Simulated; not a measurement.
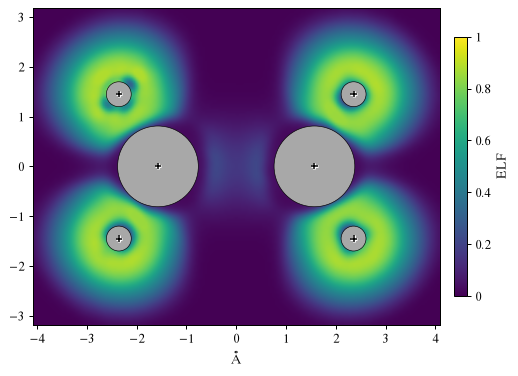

The ELF on a plane through atoms (crosses mark nuclei in the plane; grey discs cover the cores).

Computed with an electronic-structure code, isolated molecule in a Gaussian basis; Kohn-Sham density functional theory, functional PBE0.

Candidates:
A. Cl2Ga2H6N2
B. C2H4F3InO
C. Al2Cl2F4

**Which candidate gave the map?**

Candidate C: Al2Cl2F4 on the plane of atoms F5, Al1 and F6, which holds Al and F. Al–F (1.65 Å): the ELF peaks at about 0.85 in the valence shell of F, 0.6 Å from its nucleus, and is about 0.30 at the midpoint.

Run times: 3 timed runs behind this (inputs of 8 to 12 atoms) took 10 to 19 s of wall time each, on 2 threads of Arm Neoverse V1. The hosts were shared, and the program was a development build.
